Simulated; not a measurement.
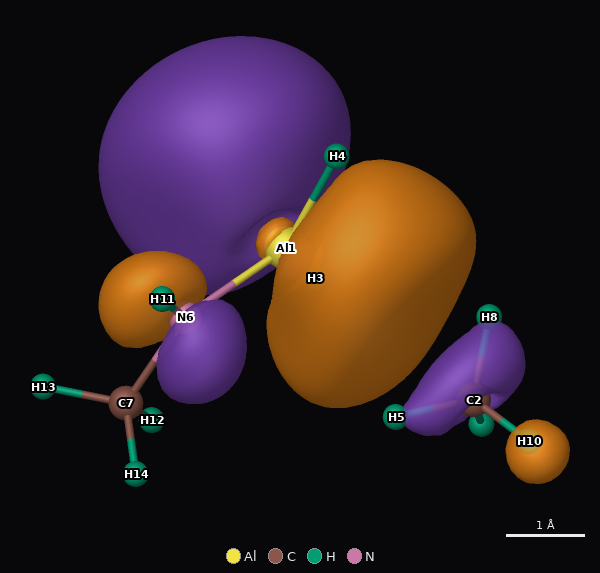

*CH$_{6}$AlN···CH$_{4}$. The LUMO at ±0.08 Å⁻³ᐟ² (orange and purple are the two phases), seen across its widest extent.*

The product side of a reaction path; geometry: PBE0-D4/def2-TZVP.

Computed with an electronic-structure code, RKS PBE0-D4/def2-TZVPP.

```tsv
atom	x (Å)	y (Å)	z (Å)
Al	-0.4033	-1.2862	0.5719
C	-0.8699	1.7848	1.3825
H	-1.8540	-1.1602	-0.0518
H	-0.0948	-1.6765	2.0761
H	-0.0432	1.5170	0.7209
N	0.9759	-1.0664	-0.5151
C	0.9628	-0.7179	-1.9190
H	-0.9641	1.0540	2.1884
H	-1.7975	1.8258	0.8133
H	-0.6640	2.7606	1.8221
H	1.9147	-1.1718	-0.1600
H	-0.0690	-0.6243	-2.2671
H	1.4467	-1.4786	-2.5433
H	1.4598	0.2396	-2.1188
```

### Describe this orbital and give its energy.

It lies mainly on Al1 (about 65 %), N6 (about 10 %) and H4 (about 5 %). Its energy is −0.34 eV.

A run of the PBE0-D4/def2-TZVPP calculation behind this (14 atoms in its input) took 2.8 s on 4 threads of Arm Neoverse V2. The host was shared with other jobs. The program was a development build.
